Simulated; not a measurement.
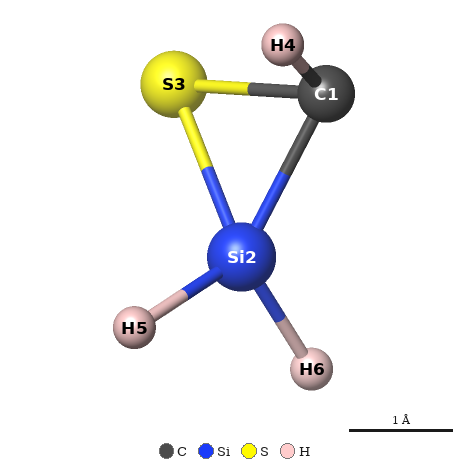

The view is orthographic, and the bar gives the scale. Charge −1, singlet. The computed structure is the end point of a PBE0-D4/def2-TZVPD optimisation. No frequency run is at hand to confirm it as a minimum.

Write Cartesian coordinates in Å in the frame of the picture: x to the right, y up, z towards the viewer, origin at the mean of the atomic positions.

```xyz
6
CH3SSi
C    0.79   1.00   0.20
Si  -0.03  -0.59  -0.08
S   -0.69   1.09  -1.13
H    0.37   1.48   1.10
H   -1.08  -1.28   0.76
H    0.65  -1.69  -0.84
```

The PBE-D4/def2-TZVPPD run behind this (6 atoms in its input) took 2.3 s on 2 threads of Arm Neoverse V1. The host was shared with other jobs. The program was a development build.
